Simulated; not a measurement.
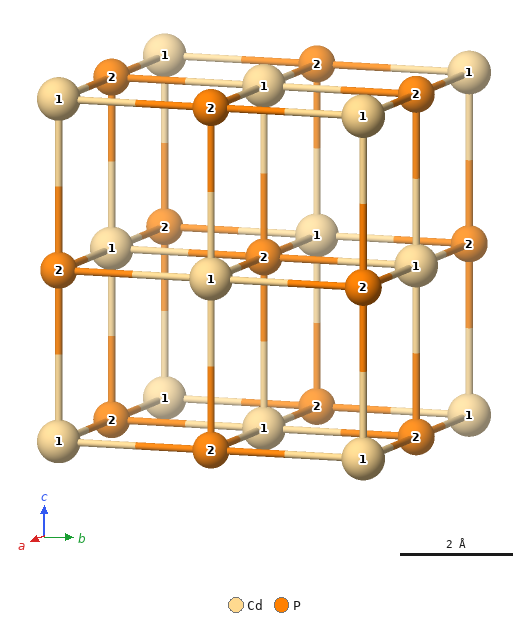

Fig. 1: The input geometry (ball-and-stick view of the cell 4 times as large as that of the calculation, set on its symmetry axes, seen slightly off an axis; atoms are numbered from 1 in the order of the input). Near neighbours in the crystal (not all of them lie inside the picture): Cd has 6 P at 2.73 to 3.10 Å; P has 6 Cd at 2.73 to 3.10 Å.

# Single-point calculation, with input and output: CdP

The run: single-point calculation of CdP (Fmmm, 2 atoms in the cell). Method and program: DFT PBE, scalar-relativistic, plane waves, PAW, no spin polarisation.

The structure was made by swapping elements on the sites of another compound; it need not be a known phase. It belongs to a series of runs on one base structure; here: HCl type (Fmmm, No. 69). Figures and captions count atoms from 1; the log counts them from 0 in places.

Input:
```yaml
crystal:
  lattice:
    - [0.0, 2.9084933391, 3.1042050404]
    - [2.7345273824, 0.0, 3.1042050404]
    - [2.7345273824, 2.9084933391, 0.0]
  atoms:
    - { symbol: Cd, position: [0.0, 0.0, 0.0] }
    - { symbol: P, position: [0.5, 0.5, 0.5] }
basis:
  ecutwfc: 420
kpoints:
  mp_grid: { grid: [6, 6, 6] }
hamiltonian:
  xc: pbe
scf:
  occupations: { method: gaussian, width: 0.1 }
  lower_state_search: "off"
output:
  forces: true
  stress: true
  eigenvalues: true
```

Hardware: 1 thread of Intel Xeon (Sapphire Rapids), 192 GiB of memory available, shared host.

Command:
```bash
dft run input.yaml --threads 1 --pin off --max-ram 2560MiB --backend cpu --events-out ev --progress --plain --runs-dir out
```

Log:
```
Engine: dft, x86_64-unknown-linux-gnu
Pseudopotentials: kind: paw
Pseudopotential: Cd, paw, valence charge 20, recommended cutoff 420 eV (normal), Cd.paw
Pseudopotential: P, paw, valence charge 5, recommended cutoff 420 eV (normal), P.paw
Functional definition: PBE
  parameter kappa = 0.804
  parameter beta = 0.06672455060314922
  exchange = pbe_x(kappa = kappa, mu = beta*pi^2/3)
  correlation = pbe_c(beta = beta)
Crystal: 2 atoms, lattice volume = 49.378 Å³
Basis set: ecut = 420 eV, 963 PW (Γ), exchange–correlation on 60×60×54 points (8 copies of the dense FFT grid, shifted against one another)
Bands: 17, of which v1, the nominal top of the filled ones, is band 13 counted from 1 (12 counted from 0)
Symmetry: 8 space group operations
Space group: Fmmm (ITA 69), of the structure as read, at distance tolerance 3.7e-5 Å
k-points: 46 of 216
Non-local potential: Cd, projectors of the file, l = 0: 3, l = 1: 2, l = 2: 2, l = 3: 1
Non-local potential: P, projectors of the file, l = 0: 2, l = 1: 2, l = 2: 2
PAW form: soft (Blöchl's): semilocal exchange-correlation on the pseudo side does not see the compensation charge
PAW one-centre angular grid: Cd, 590 points (default); XC on 64 Gauss nodes
PAW one-centre angular grid: P, 110 points (default); XC on 64 Gauss nodes
Initial density: superposition of atomic densities (neutral atoms: chi_scale 0, normalization atom), corrected by the library's trained network
Initial wavefunctions: pseudopotential atomic-orbital guess
Functional: x = pbe(κ = 0.804, μ = 0.2195149727645171), c = pbe(β = 0.06672455060314922)
SCF iter   1: F=—  HF=-9009.378697 eV  |F-HF|=—  |Δ(HF+E_count)|=         —  Δρ=2.23e-3  dr2=3.32e-3  ethr=1.77e-3  ⟨swp⟩=5.6  Hψ=3834  notcnv=0
preconditioner: auto → Kerker (q_TF=auto, 2.436 Å⁻¹)  [metal: Δε(μ)=0.033 eV  Ē_g=11.370 eV  σ=0.100 eV  W_gap=0.18  n_scr=14 (ndim 8)  ℏωp=21.8 eV  f_vac=0.004  D(μ)=1.40/eV (n_scr^D=12)]
SCF iter   2: F=—  HF=-9009.378401 eV  |F-HF|=—  |Δ(HF+E_count)|=   2.96e-4  Δρ=1.31e-3  dr2=1.25e-3  ethr=1.33e-5  ⟨swp⟩=2.3  Hψ=1394  notcnv=0
SCF iter   3: F=—  HF=-9009.378194 eV  |F-HF|=—  |Δ(HF+E_count)|=   2.08e-4  Δρ=2.92e-4  dr2=3.88e-5  ethr=5.01e-6  ⟨swp⟩=2.0  Hψ=1176  notcnv=0
SCF iter   4: F=—  HF=-9009.378215 eV  |F-HF|=—  |Δ(HF+E_count)|=   2.17e-5  Δρ=1.33e-4  dr2=1.21e-5  ethr=1.55e-7  ⟨swp⟩=3.0  Hψ=1365  notcnv=0
SCF iter   5: F=—  HF=-9009.378224 eV  |F-HF|=—  |Δ(HF+E_count)|=   8.73e-6  Δρ=3.25e-5  dr2=5.38e-7  ethr=4.86e-8  ⟨swp⟩=2.3  Hψ=1164  notcnv=0
SCF iter   6: F=-9009.378225 eV  HF=-9009.378225 eV  |F-HF|=3.38e-8  |Δ(HF+E_count)|=   5.50e-7  Δρ=9.06e-6  dr2=5.03e-8  ethr=4.00e-10  ⟨swp⟩=7.4  Hψ=3672  notcnv=0
SCF 1 converged in 6 iterations: F = -9009.378225 eV  dr2 = 5.03e-8
  greatest PAW one-centre occupation: 1.000 electrons in one spin orbital (limit 2), on the Cd atom at site 0 (counted from 0), in its partial waves of l = 0
```

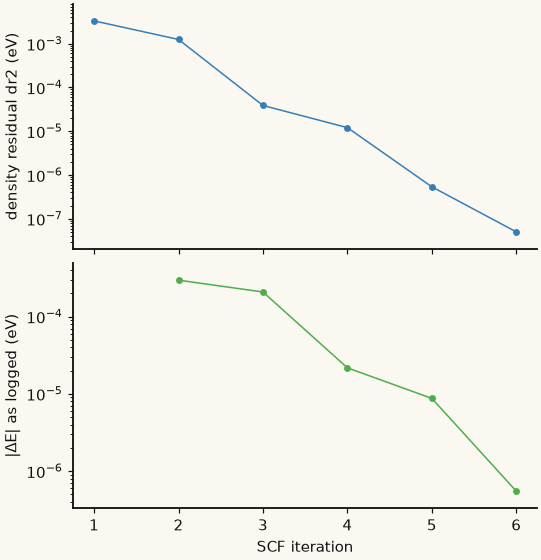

Fig. 2: Convergence of the self-consistent field: density residual dr2 and size of the energy change against the SCF iteration. The residual falls at every step.

```
SCF converged after 6 iterations
Free energy (F): -9009.378225 eV
Harris-Foulkes:  -9009.378225 eV  (|F-HF|=3.38e-8)
Internal energy: -9009.371024 eV  (E = F + TS)
E sigma→0 (E₀):  -9009.374625 eV
Entropy (-TS):   -0.007200 eV (-3.600 meV/atom)
Fermi energy:    7.590693 eV
--- Per-component energies (eV) ---
  E_band       = -498.892019
  E_kinetic    = 568.984331
  E_local      = -3861.542338  (includes V_loc(G=0)·N_el)
  E_nonlocal   = 66.828818
  E_hartree    = 1776.297606
  E_xc         = -235.202230
  E_vxc        = -278.390150  (∫ρ·V_xc dr)
  E_paw        = -4652.292046  (= ΣΔE_a)
  E_vpaw       = -547.377364  (= ΣTr[D̂ρ^β])
  E_aug_tail   = 0.000016  (compensation charges beyond the density's cutoff)
  E_ewald      = -2672.445181
  E_smearing   = -0.007200  (= −TS)
  E_closure    = 0.000000  (closes the sum)
  Σ components = -9009.378225   (vs F -9009.378225, Δ=0.00e0)
--- Forces (eV/Å), atoms counted from 1 ---
  atom   1  Cd     0.00000000    -0.00000000    -0.00000000
  atom   2  P      0.00000000     0.00000000    -0.00000000
  max |Σ_I F_I| component: 1.18e-30 eV/Å
--- Stress (GPa, compression-positive) ---
       -5.540916       0.000000       0.000000
        0.000000      -7.888318      -0.000000
        0.000000      -0.000000      -8.804042
  P = ⅓ Tr σ = -7.4111 GPa (-74.111 kbar)
--- Band table (eV; the first three rows and the last of 46) ---
  k-point 0: bands = ["-94.3813", "-55.4415", "-55.4383", "-55.4331", "-2.8936", "-0.3405", "-0.3179", "-0.2839", "-0.2722", "-0.2281", "7.4622", "7.8760", "8.0947", "8.8257", "15.4301", "15.7714", "15.8826"]
  k-point 1: bands = ["-94.3813", "-55.4415", "-55.4383", "-55.4331", "-2.6433", "-0.3641", "-0.3336", "-0.3011", "-0.2561", "-0.2187", "5.9325", "7.8642", "8.0203", "10.4386", "13.7580", "14.5961", "15.6199"]
  k-point 2: bands = ["-94.3813", "-55.4416", "-55.4385", "-55.4333", "-2.0097", "-0.4670", "-0.3946", "-0.3308", "-0.1869", "-0.1823", "4.0694", "8.0319", "8.2931", "11.1403", "12.6274", "13.3963", "14.3595"]
  k-point 45: bands = ["-94.3813", "-55.4419", "-55.4384", "-55.4332", "-2.2825", "-0.4091", "-0.2813", "-0.1218", "-0.1209", "0.7391", "4.2838", "6.3126", "6.8437", "7.7312", "13.1677", "16.6370", "17.4292"]
```

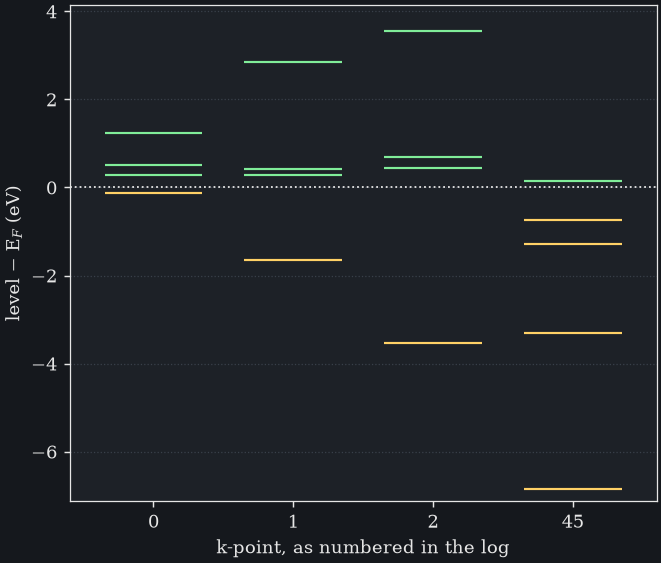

Fig. 3: Kohn–Sham levels near the Fermi level (dotted) at the few k-points that the log prints; levels within 0.02 eV of each other stand side by side. The system is metallic on the full mesh.

Summary:

```tsv
quantity	value
outcome	converged
space group (tolerance 0.01 Å)	Fmmm (69)
electrons treated	25
free energy	−9009.3782 eV
Fermi energy	7.591 eV
gap on the k-point mesh	none (metallic)
pressure	−7.41 GPa
largest force (length of the vector)	under 0.001 eV/Å
wall time	1.7 s
peak memory	0.35 GiB
```

Remarks:

The cell is under a tension of 7.4 GPa at this level, so it is not at its equilibrium volume.
